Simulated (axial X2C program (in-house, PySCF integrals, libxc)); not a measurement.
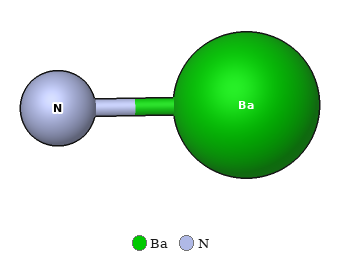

Figure 1. The molecule at the reference distance of 1.991 Å.

Run report: BaN, relativistic diatomic calculation

System: BaN, single determinant with Ω = 1/2.
Method: HF, two-component X2C with atomic mean-field Coulomb and Gaunt terms, Ba dyall-cv3z, N dyall-av3z (cores contracted) (axial X2C program (in-house, PySCF integrals, libxc)).

Key numbers:

- outcome: converged
- bond length rₑ: 2.058 Å
- ωₑ: 547.5 cm⁻¹
- energy at the minimum: −8182.75519 hartree
- depth below the fragments: −0.67 eV
- hardware: 1 thread of Arm Neoverse V2, 24 GiB of memory available, shared host
- wall time: 7 s
- peak memory: 0.99 GiB

Remarks:

Hartree–Fock lacks correlation, so it usually binds too weakly. Limits: 5 of the 10 points asked for were kept.

Input:
```
{"zs": [56, 7], "q": 0, "bas": ["dyall-cv3z", "dyall-av3z"], "levels": ["PBE0", "HF", "TPSS"], "cc": true, "r0": 2.21, "thr": -2.0, "nmax": 90, "npts": 10, "nst": 2, "ntry": 6}
```

The line is the task of a batch: nuclear charges, charge, bases, the levels to run, a first guess of the distance and further settings. This report covers HF with spin-orbit coupling. The log is that of the reference distance 1.991 Å.

Launched within a batch (the task file carries these settings):
```bash
python <driver script> task.json out
```

The program's output:
```
two-component X2C + atomic mean field  HF
basis functions 202  fitting functions 1011  grid points 5077
iter        total energy     max residual
   1      -8182.726546949     4.66e-01
   2      -8182.751531529     1.17e-02
   3      -8182.752684088     3.31e-02
   4      -8182.753301422     8.00e-03
   5      -8182.753514974     5.56e-03
   6      -8182.753730644     9.94e-03
   7      -8182.753861902     4.82e-03
   8      -8182.753910558     8.72e-04
   9      -8182.753925054     1.21e-03
  10      -8182.753928526     6.71e-04
  11      -8182.753929171     7.12e-05
  12      -8182.753929269     5.87e-05
  13      -8182.753929301     5.16e-05
  14      -8182.753929332     2.55e-05
  15      -8182.753929362     3.19e-05
  16      -8182.753929390     4.40e-05
  17      -8182.753929405     2.38e-05
  18      -8182.753929409     4.14e-06
  19      -8182.753929410     3.59e-06
  20      -8182.753929410     3.22e-06
  21      -8182.753929410     9.45e-07
converged
one-electron -11379.46108942  Coulomb 3301.40537815  exact exchange -203.62168240  xc functional 0.00000000  nuclear repulsion 104.18757744  atomic mean-field constant -5.26411318
correlated 15  virtual 295  natural virtual 90  E(MP2) -0.419669490  MP2 remainder -0.026112096
iter   CCSD correlation   residual
   1     -0.390929047   1.68e-01
   2     -0.402038171   8.49e-02
   3     -0.406658162   2.97e-02
   4     -0.407214837   1.43e-02
   5     -0.407541541   6.92e-03
   6     -0.407577386   2.44e-03
   7     -0.407605828   8.89e-04
   8     -0.407613374   2.96e-04
   9     -0.407608087   1.52e-04
  10     -0.407609531   1.04e-04
  11     -0.407607558   7.71e-05
  12     -0.407608185   5.44e-05
  13     -0.407608083   3.25e-05
  14     -0.407608202   1.56e-05
  15     -0.407608402   5.61e-06
  16     -0.407608490   2.17e-06
  17     -0.407608515   9.03e-07
  18     -0.407608524   3.97e-07
(T) -0.019527125248708983  T1 0.0337  D1 0.0691  max T2 0.058
```

The points of the curve:

| R (Å) | E (hartree) | dipole (D; origin at the first atom, positive when the second is positive) | highest filled (eV) | lowest empty (eV) |
| --- | --- | --- | --- | --- |
| 1.871 | −8182.742919 | −8.19 | −6.88 | −0.07 |
| 1.931 | −8182.750079 | −8.82 | −6.44 | −0.12 |
| 1.991 | −8182.753929 | −9.43 | −6.00 | −0.18 |
| 2.061 | −8182.755175 | −10.03 | −5.47 | −0.25 |
| 2.130 | −8182.753988 | −10.45 | −4.95 | −0.32 |

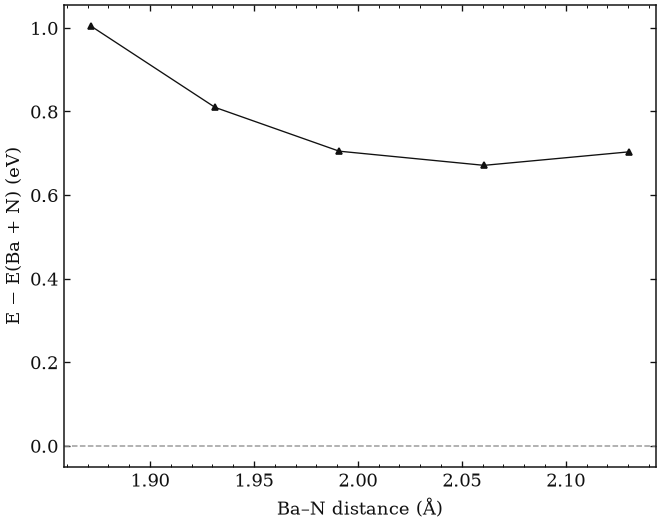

Figure 2. Energy at 5 bond lengths, for one set of occupations held fixed; the line joins the points. A polynomial of degree 3 through 5 points gives rₑ = 2.058 Å, ωₑ = 547.5 cm⁻¹ and Bₑ = 0.3132 cm⁻¹. The whole curve lies above Ba + N, so the molecule isn't bound against them at this level.

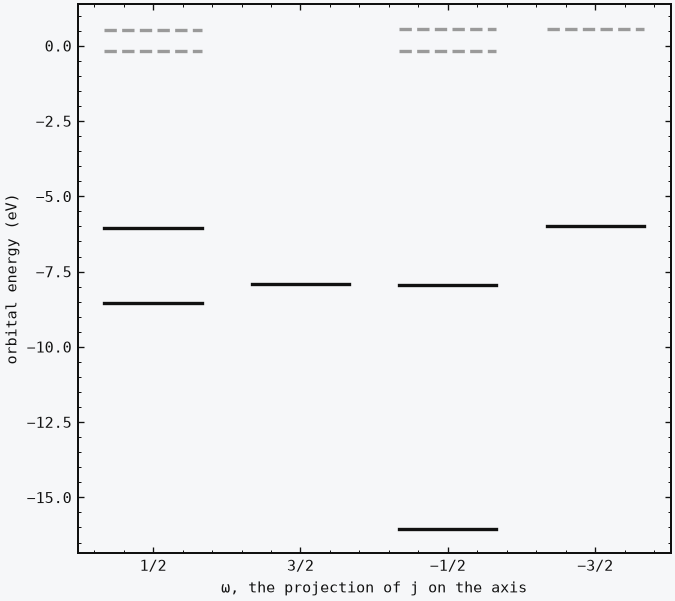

Figure 3. Orbital energies near the frontier at 1.99 Å, filled (solid) and empty (dashed). The highest filled spinor (−3/2; 66 % N p, 28 % Ba d) lies at −6.00 eV, the lowest empty one (1/2; 67 % Ba s, 31 % Ba p) at −0.18 eV.
